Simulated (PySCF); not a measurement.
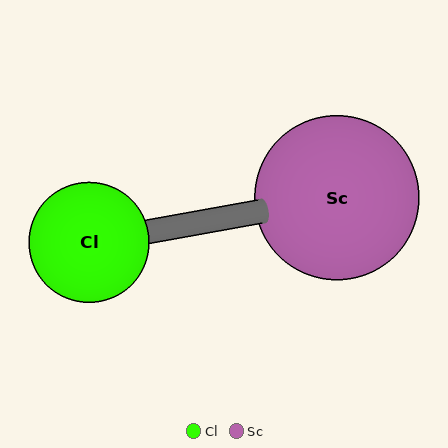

The picture comes from a calculation with PySCF.

A ball-and-stick model of a molecule. Every bond is drawn as one stick, whatever its order.

The species is neutral and a spin singlet.

### Give the formula.

ScCl, 2 atoms: 1 scandium and 1 chlorine.

### Give the symmetry (Schoenflies symbol).

C∞v.

### Give a SMILES string for it.

[Cl][Sc]

### How many bonds of each kind are drawn?

1 Cl–Sc.

The PBE0-D3(BJ)/def2-SVP geometry optimisation behind this (2 atoms in its input) took 2.9 s on one thread (processor not recorded).
